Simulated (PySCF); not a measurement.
**C12H16MoO2 (SMILES C[c-]12->[Mo+2]3456789([OH])([OH])(<-[cH]([cH]->3[cH]->41)[cH]->52)<-[cH]1[cH]->6[cH]->7[c-]->8(C)[cH]->91): density, localisation and related maps**

Input

```
{"job": {"kind": "uv", "xc": "PBE0", "basis": "def2-SVPD", "ip": false, "nstates": 10}, "charge": 0, "multiplicity": 1}
Mo     0.252950     0.186721    -0.143513
C     -0.475689     1.268593     1.956825
C     -0.189373     2.688388     2.274570
C     -1.582552     0.785955     1.217861
C     -1.440870    -0.635419     1.103196
C     -0.203035    -1.029586     1.693950
C      0.382503     0.169826     2.198317
H      0.356313     3.110855     1.409600
H      0.433251     2.779514     3.175278
H     -1.116131     3.260498     2.419127
H     -2.422889     1.385827     0.872651
H     -2.192628    -1.317552     0.718832
H      0.178414    -2.039747     1.823137
H      1.369825     0.238009     2.649522
C     -0.080913    -1.614828    -1.608841
C     -0.046623    -3.058354    -1.235767
C     -1.222103    -0.738326    -1.595492
C     -0.851627     0.545068    -2.097456
C      0.523871     0.444769    -2.454917
C      0.974437    -0.858539    -2.171791
H      0.955392    -3.345301    -0.887154
H     -0.304993    -3.697551    -2.096830
H     -0.762981    -3.284815    -0.432477
H     -2.233543    -1.034426    -1.332817
H     -1.497586     1.405621    -2.252601
H      1.142268     1.271557    -2.794380
H      2.006159    -1.196073    -2.239626
O      1.004383     2.036352    -0.274396
H      1.939149     2.047735    -0.025726
O      2.178629    -0.259664     0.176325
H      2.764532     0.474122    -0.051958
```

Command:

```sh
OMP_NUM_THREADS=2 python probes_run.py task.json out
```

Geometry: PBE0-D3(BJ)/def2-SVP; core potentials replace the inner electrons of Mo.

Level of theory: PBE0/def2-SVPD, SCF density, gas phase, scalar-relativistic core potentials on the heavy atoms in PySCF 2.14.0.

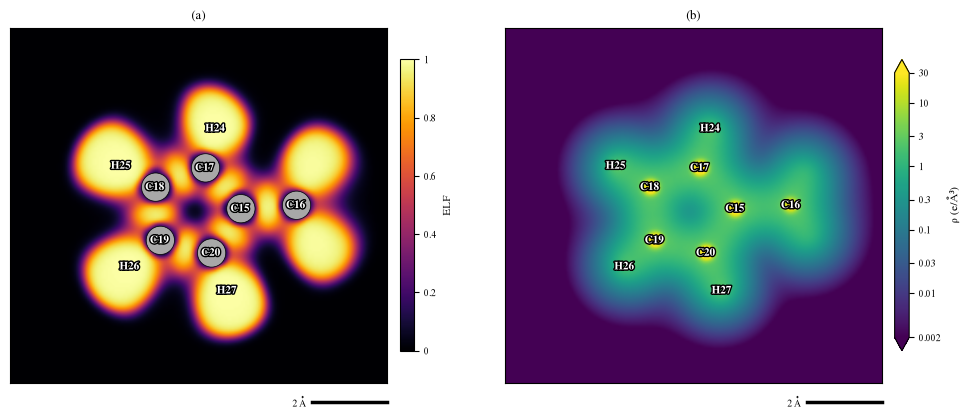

Figure 1. (a) ELF; (b) electron density on the plane of atoms C17, C15 and C20. Grey discs cover the atomic cores in the ELF map.

### Read the bonding off the picture.

- Atoms in the plane: C and H.
- C–C (1.41 Å): ρ is about 2 e/Å³ halfway; the ELF peaks at about 0.95 between the atoms: a covalent bond.
- C–C (1.49 Å): ρ at the midpoint is about 1.7 e/Å³; the ELF peaks at about 0.95 between the atoms, as expected for a shared electron pair.

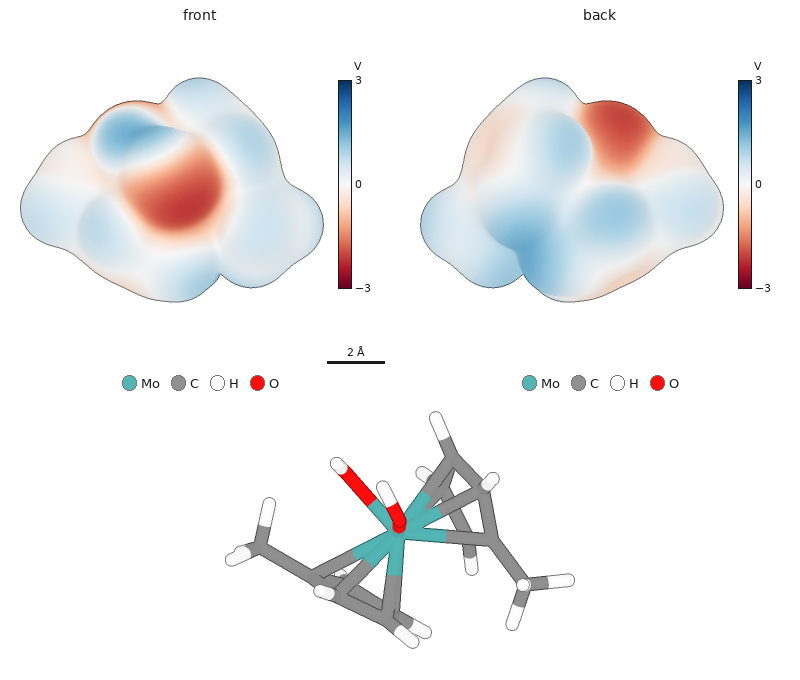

Figure 2. The electrostatic potential painted on the density surface at 0.002 e/bohr³, seen from the front and from behind; the colour scale runs from red (negative) to blue (positive). The bare structure is drawn below in the same view.

### Describe the electrostatic potential map.

The most negative region (about −2.1 V) lies over O30, the most positive (about +1.5 V) over H12, H24, H29 and H31. O30 is a likely acceptor of a hydrogen bond.

Time and hardware: the TDDFT PBE0/def2-SVPD run behind this (31 atoms in its input) needed 11 min of wall time on 2 threads of Intel Xeon at 2.5 GHz, with a peak memory of 3.6 GiB. The host was shared with other jobs.
